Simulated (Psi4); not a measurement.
## Field calculation of SnS

System: SnS, SMILES [S][Sn].
Method: SCS-MP2/def2-TZVPP, RHF, core potentials def2, in an applied electric field (Psi4 1.11).

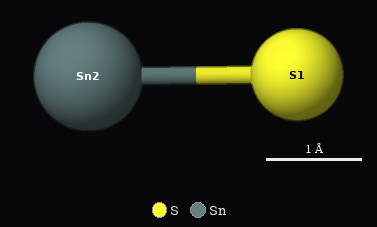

The structure as given in the input (ball-and-stick view, seen on its broad side; atoms are numbered from 1 in the order of the input). Sticks mark near contacts. Bond lengths as drawn: S–Sn 2.21 Å.

**The input (job.in)**
```
memory 1600 MB

molecule mol {
  S      0.000000     0.000000     0.000000
  Sn     0.000000     0.000000     2.209026
  symmetry c1
  no_reorient
  no_com
}

set basis def2-TZVPP
set scf_type pk
set num_frozen_docc 9
set mp2_type df
set perturb_h true
set perturb_with dipole
set perturb_dipole [0.0, 0.01, 0.0]

e_tot = energy('scs-mp2')
```

Command:
```bash
psi4 -n 1 job.in job.out
```

**The program's output**
```
Psi4 1.11 release

   => Loading Basis Set <=

    Name: DEF2-TZVPP
    Role: ORBITAL
    Keyword: BASIS

    !!!  WARNING: ECP capability is in beta. Please check occupations closely.  !!!

         ---------------------------------------------------------
                                   SCF
                              RHF Reference
                        1 Threads,   1525 MiB Core
         ---------------------------------------------------------

  ==> Geometry <==

    Molecular point group: c1
    Full point group: C_inf_v

    Geometry (in Angstrom), charge = 0, multiplicity = 1:

       Center              X                  Y                   Z               Mass
    ------------   -----------------  -----------------  -----------------  -----------------
         S            0.000000000000     0.000000000000     0.000000000000    31.972071174400
         SN           0.000000000000     0.000000000000     2.209026000000   119.902201630000

  Running in c1 symmetry.

  Rotational constants: A = ************  B =      0.02881  C =      0.02881 [cm^-1]
  Rotational constants: A = ************  B =    863.75065  C =    863.75065 [MHz]
  Nuclear repulsion =   84.322401889267027

  Charge       = 0
  Multiplicity = 1
  Electrons    = 38
  Nalpha       = 19
  Nbeta        = 19

  ==> Algorithm <==

  SCF Algorithm Type is PK.
  DIIS enabled.
  MOM disabled.
  Fractional occupation disabled.
  Guess Type is SAD.
  Energy threshold   = 1.00e-08
  Density threshold  = 1.00e-08
  Integral threshold = 1.00e-12

  ==> Primary Basis <==

  Basis Set: DEF2-TZVPP
    Blend: DEF2-TZVPP
    Number of shells: 30
    Number of basis functions: 92
    Number of Cartesian functions: 107
    Spherical Harmonics?: true
    Max angular momentum: 3

  Core potential: DEF2-TZVPP
    Number of shells: 4
    Number of ECP primitives: 18
    Number of ECP core electrons: 28
    Max angular momentum: 3

  ==> Integral Setup <==

  Using in-core PK algorithm.
   Calculation information:
      Number of atoms:                   2
      Number of AO shells:              30
      Number of primitives:             56
      Number of atomic orbitals:       107
      Number of basis functions:        92

      Integral cutoff                 1.00e-12
      Number of threads:                 1

  Performing in-core PK
  Using 18305562 doubles for integral storage.
  We computed 100023 shell quartets total.
  Whereas there are 108345 unique shell quartets.

  ==> DiskJK: Disk-Based J/K Matrices <==

    J tasked:                  Yes
    K tasked:                  Yes
    wK tasked:                  No
    Memory [MiB]:             1144
    Schwarz Cutoff:          1E-12

  Perturbing V by 0.010000 mu(y).
  Minimum eigenvalue in the overlap matrix is 3.8933756279E-03.
  Reciprocal condition number of the overlap matrix is 9.6758464808E-04.
    Using symmetric orthogonalization.

  ==> Pre-Iterations <==

  SCF Guess: Superposition of Atomic Densities via on-the-fly atomic UHF (no occupation information).

 WARNING: Atomic UHF is not converging! Try casting from a smaller basis or call Rob at CCMST.
   -------------------------
    Irrep   Nso     Nmo
   -------------------------
     A         92      92
   -------------------------
    Total      92      92
   -------------------------

  ==> Iterations <==

                        Total Energy        Delta E     RMS |[F,P]|

   @RHF iter SAD:  -609.35032575245521   -6.09350e+02   0.00000e+00
   @RHF iter   1:  -610.81597834322804   -1.46565e+00   5.46882e-03 ADIIS/DIIS
   @RHF iter   2:  -610.89522936619210   -7.92510e-02   3.41603e-03 ADIIS/DIIS
   @RHF iter   3:  -610.93796779496586   -4.27384e-02   5.64327e-04 ADIIS/DIIS
   @RHF iter   4:  -610.93944325883751   -1.47546e-03   1.64283e-04 ADIIS/DIIS
   @RHF iter   5:  -610.93965258843934   -2.09330e-04   3.92992e-05 DIIS
   @RHF iter   6:  -610.93966519681089   -1.26084e-05   7.91040e-06 DIIS
   @RHF iter   7:  -610.93966598428960   -7.87479e-07   3.23587e-06 DIIS
   @RHF iter   8:  -610.93966613755208   -1.53262e-07   1.22239e-06 DIIS
   @RHF iter   9:  -610.93966618356899   -4.60169e-08   6.13066e-07 DIIS
   @RHF iter  10:  -610.93966619990965   -1.63407e-08   2.00200e-07 DIIS
   @RHF iter  11:  -610.93966620158267   -1.67302e-09   8.26836e-08 DIIS
   @RHF iter  12:  -610.93966620178264   -1.99975e-10   3.89396e-08 DIIS
   @RHF iter  13:  -610.93966620183824   -5.55929e-11   1.38181e-08 DIIS
   @RHF iter  14:  -610.93966620184585   -7.61702e-12   5.09980e-09 DIIS
  Energy and wave function converged.

  ==> Post-Iterations <==

    Orbital Energies [Eh]
    ---------------------

    Doubly Occupied:

       1A    -91.917083     2A     -8.921069     3A     -6.601473
       4A     -6.600683     5A     -6.600681     6A     -5.893038
       7A     -4.082905     8A     -4.082883     9A     -4.073179
      10A     -1.350985    11A     -1.350985    12A     -1.344223
      13A     -1.340911    14A     -1.340872    15A     -0.881814
      16A     -0.543518    17A     -0.355935    18A     -0.349700
      19A     -0.348767

    Virtual:

      20A      0.002110    21A      0.002348    22A      0.096591
      23A      0.169313    24A      0.170930    25A      0.232304
      26A      0.270907    27A      0.270936    28A      0.278579
      29A      0.315521    30A      0.328492    31A      0.329210
      32A      0.472494    33A      0.473182    34A      0.530200
      35A      0.579811    36A      0.579811    37A      0.659836
      38A      0.670915    39A      0.671035    40A      0.870759
      41A      0.870887    42A      0.893893    43A      0.893893
      44A      0.942919    45A      0.942919    46A      0.959005
      47A      1.075674    48A      1.154797    49A      1.154890
      50A      1.167033    51A      1.319622    52A      1.319622
      53A      1.333489    54A      1.333589    55A      1.550960
      56A      1.808229    57A      1.808229    58A      1.868678
      59A      1.868685    60A      1.936118    61A      1.984163
      62A      1.984163    63A      2.023854    64A      2.023854
      65A      2.152280    66A      2.160376    67A      2.160466
      68A      2.354277    69A      2.354284    70A      2.530098
      71A      2.530098    72A      2.552793    73A      2.584869
      74A      2.584869    75A      2.676398    76A      2.676458
      77A      2.992081    78A      3.716192    79A      7.268230
      80A      7.268230    81A      7.345817    82A      7.345840
      83A      7.382561    84A      9.589180    85A      9.589194
      86A      9.876839    87A     19.105165    88A     36.726502
      89A     37.336220    90A     37.336237    91A     37.640152
      92A    113.990398

    Final Occupation by Irrep:
              A
    DOCC [    19 ]
    NA   [    19 ]
    NB   [    19 ]

  @RHF Final Energy:  -610.93966620184585

   => Energetics <=

    Nuclear Repulsion Energy =             84.3224018892670273
    One-Electron Energy =               -1094.5627319864192941
    Two-Electron Energy =                 399.3006638953064567
    Total Energy =                       -610.9396662018458528

Computation Completed

Properties will be evaluated at   0.000000,   0.000000,   0.000000 [a0]

Properties computed using the SCF density matrix

 Multipole Moments:

 ------------------------------------------------------------------------------------
     Multipole            Electronic (a.u.)      Nuclear  (a.u.)        Total (a.u.)
 ------------------------------------------------------------------------------------

 L = 1.  Multiply by 2.5417464519 to convert [e a0] to [Debye]
 Dipole X            :          0.0000001            0.0000000            0.0000001
 Dipole Y            :         -0.4320609            0.0000000           -0.4320609
 Dipole Z            :        -90.2000400           91.8379912            1.6379511
 Magnitude           :                                                    1.6939777

 ------------------------------------------------------------------------------------

	total time  =          3 seconds =       0.05 minutes
 MINTS: Wrapper to libmints.

   Calculation information:
      Number of threads:                 1
      Number of atoms:                   2
      Number of AO shells:              30
      Number of SO shells:              30
      Number of primitives:             56
      Number of atomic orbitals:       107
      Number of basis functions:        92

      Number of irreps:                  1
      Integral cutoff                 1.00e-12
      Number of functions per irrep: [  92 ]

 OEINTS: Overlap, kinetic, potential, dipole, and quadrupole integrals
         stored in file 35.

      Computing two-electron integrals...done
      Computed 1751799 non-zero two-electron integrals.
        Stored in file 33.

  Module OCC Options:
  ----------------------------------------------------------------------------
  ACTIVE                        => (empty)
  BASIS_RELATIVISTIC            => (empty)
  BENCH                         => (empty)
  CACHELEVEL                    => (empty)
  CCL_ENERGY                    => (empty)
  CC_MAXITER                    => (empty)
  CC_TYPE                       => (empty)
  CEPA_OS_SCALE                 => (empty)
  CEPA_SOS_SCALE                => (empty)
  CEPA_SS_SCALE                 => (empty)
  CEPA_TYPE                     => (empty)
  CI_TYPE                       => (empty)
  CUBEPROP_BASIS_FUNCTIONS      => (empty)
  CUBEPROP_FILEPATH             => (empty)
  CUBEPROP_ISOCONTOUR_THRESHOLD => (empty)
  CUBEPROP_ORBITALS             => (empty)
  CUBEPROP_TASKS                => (empty)
  CUBIC_BASIS_TOLERANCE         => (empty)
  CUBIC_BLOCK_MAX_POINTS        => (empty)
  CUBIC_GRID_OVERAGE            => (empty)
  CUBIC_GRID_SPACING            => (empty)
  CUTOFF                        => (empty)
  DDX                           => (empty)
  DEBUG                         => (empty)
  DERTYPE                       => (empty)
  DF_BASIS_CC                   => (empty)
  DIE_IF_NOT_CONVERGED          => (empty)
  DIIS_MAX_VECS                 => (empty)
  DIIS_MIN_VECS                 => (empty)
  DKH_ORDER                     => (empty)
  DOCC                          => (empty)
  DO_DIIS                       => (empty)
  DO_LEVEL_SHIFT                => (empty)
  DO_SCS                        => (empty)
  DO_SOS                        => (empty)
  E3_SCALE                      => (empty)
  EA_POLES                      => (empty)
  EKT_EA                        => (empty)
  EKT_IP                        => (empty)
  EP_EA_POLES                   => (empty)
  EP_IP_POLES                   => (empty)
  EP_MAXITER                    => (empty)
  EXTERNAL_POTENTIAL_SYMMETRY   => (empty)
  E_CONVERGENCE                 => 1e-06           !
  FREEZE_CORE                   => (empty)
  FREEZE_CORE_POLICY            => (empty)
  FROZEN_DOCC                   => (empty)
  FROZEN_UOCC                   => (empty)
  INTEGRAL_PACKAGE              => (empty)
  IP_POLES                      => (empty)
  LEVEL_SHIFT                   => (empty)
  LITERAL_CFOUR                 => (empty)
  LS_THC_BASIS_TOLERANCE        => (empty)
  LS_THC_DF                     => (empty)
  LS_THC_PRUNING_SCHEME         => (empty)
  LS_THC_RADIAL_POINTS          => (empty)
  LS_THC_SPHERICAL_POINTS       => (empty)
  LS_THC_S_EPSILON              => (empty)
  LS_THC_WEIGHTS_TOLERANCE      => (empty)
  MAT_NUM_COLUMN_PRINT          => (empty)
  MAX_MOGRAD_CONVERGENCE        => (empty)
  MAX_RADIAL_MOMENT             => (empty)
  MBIS_D_CONVERGENCE            => (empty)
  MBIS_MAXITER                  => (empty)
  MBIS_PRUNING_SCHEME           => (empty)
  MBIS_RADIAL_POINTS            => (empty)
  MBIS_SPHERICAL_POINTS         => (empty)
  MOGRAD_DAMPING                => (empty)
  MOLDEN_WITH_VIRTUAL           => (empty)
  MO_MAXITER                    => (empty)
  MO_READ                       => (empty)
  MO_STEP_MAX                   => (empty)
  MO_WRITE                      => (empty)
  MP2_OS_SCALE                  => (empty)
  MP2_SOS_SCALE                 => (empty)
  MP2_SOS_SCALE2                => (empty)
  MP2_SS_SCALE                  => (empty)
  MP2_TYPE                      => DF              !
  MP_TYPE                       => (empty)
  NAT_ORBS                      => (empty)
  NUM_FROZEN_DOCC               => 9               !
  NUM_FROZEN_UOCC               => (empty)
  NUM_GPUS                      => (empty)
  OCC_ORBS_PRINT                => (empty)
  OEPROP                        => (empty)
  OPT_METHOD                    => (empty)
  ORBITAL_OPTIMIZER_PACKAGE     => (empty)
  ORB_OPT                       => FALSE           !
  ORB_RESP_SOLVER               => (empty)
  ORTH_TYPE                     => (empty)
  OS_SCALE                      => (empty)
  PARENT_SYMMETRY               => (empty)
  PCG_BETA_TYPE                 => (empty)
  PCG_CONVERGENCE               => (empty)
  PCG_MAXITER                   => (empty)
  PCM                           => (empty)
  PE                            => (empty)
  PRINT                         => (empty)
  PRINT_NOONS                   => (empty)
  PROPERTIES                    => (empty)
  PROPERTIES_ORIGIN             => (empty)
  PUREAM                        => (empty)
  QC_MODULE                     => (empty)
  RAS1                          => (empty)
  RAS2                          => (empty)
  RAS3                          => (empty)
  RAS4                          => (empty)
  RELATIVISTIC                  => (empty)
  RELAXED                       => (empty)
  REMP_A                        => (empty)
  RESTRICTED_DOCC               => (empty)
  RESTRICTED_UOCC               => (empty)
  RMS_MOGRAD_CONVERGENCE        => (empty)
  R_CONVERGENCE                 => (empty)
  SCF_TYPE                      => PK              !
  SCREENING                     => (empty)
  SCS_TYPE                      => (empty)
  SOCC                          => (empty)
  SOS_TYPE                      => (empty)
  SPIN_SCALE_TYPE               => SCS             !
  SS_SCALE                      => (empty)
  SYMMETRIZE                    => (empty)
  TPDM_ABCD_TYPE                => (empty)
  WFN                           => (empty)
  WFN_TYPE                      => OMP2            !
  WRITER_FILE_LABEL             => (empty)
  ZORA_BASIS_TOLERANCE          => (empty)
  ZORA_NR_DEBUG                 => (empty)
  ZORA_PRUNING_SCHEME           => (empty)
  ZORA_RADIAL_POINTS            => (empty)
  ZORA_SPHERICAL_POINTS         => (empty)

 ==============================================================================
 ==============================================================================
 ==============================================================================

                             MP2

 ==============================================================================
 ==============================================================================
 ==============================================================================

	MO spaces per irreps...

	IRREP   FC    OCC   VIR  FV
	==============================
	   A     9    10    73    0
	==============================

	Memory is   1600 MB
	Cost of iabc is     56 MB
	Cost of abcd is    216 MB
	Switching to the incore algorithm for iabc..
	Switching to the incore algorithm for abcd..

	Computing MP2 energy using SCF MOs (Canonical MP2)...
	==============================================================================
	Nuclear Repulsion Energy (a.u.)    :    84.32240188926703
	SCF Energy (a.u.)                  :  -610.93966620184585
	REF Energy (a.u.)                  :  -610.93966620184585
	Alpha-Alpha Contribution (a.u.)    :    -0.07465808094982
	Alpha-Beta Contribution (a.u.)     :    -0.32225212274351
	Beta-Beta Contribution (a.u.)      :    -0.07465808094982
	Scaled_SS Correlation Energy (a.u.):    -0.04977205396654
	Scaled_OS Correlation Energy (a.u.):    -0.38670254729221
	SCS-MP2 Total Energy (a.u.)        :  -611.37614080310459
	SOS-MP2 Total Energy (a.u.)        :  -611.35859396141245
	SCSN-MP2 Total Energy (a.u.)       :  -611.20246264678929
	SCS-MP2-VDW Total Energy (a.u.)    :  -611.42680699990740
	SOS-PI-MP2 Total Energy (a.u.)     :  -611.39081917368674
	MP2 Correlation Energy (a.u.)      :    -0.47156828464314
	MP2 Total Energy (a.u.)            :  -611.41123448648898
	==============================================================================

	total time  =          1 seconds =       0.02 minutes

    Psi4 run time: 0:00:05.72
```

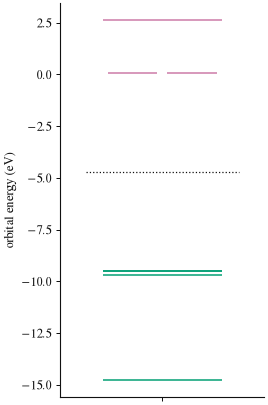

Orbital energies near the frontier (SCF reference); the dotted line parts filled from empty levels, and levels within 0.02 eV of each other stand side by side. Highest filled −9.49 eV, lowest empty 0.06 eV, 9.55 eV apart.

**Summary**

- outcome: converged
- total energy: −611.376141 hartree
- SCF energy: −610.939666 hartree
- MP2 energy: −611.411234 hartree
- correlation energy: −0.436475 hartree
- basis functions: 92
- HOMO of the SCF reference: −9.49 eV
- LUMO of the SCF reference: 0.06 eV
- hardware: 1 thread of Intel Xeon @ 2.50GHz (Skylake/Cascade Lake), 192 GiB of memory available, shared host
- wall time: 7.2 s
- peak memory: 0.5 GiB
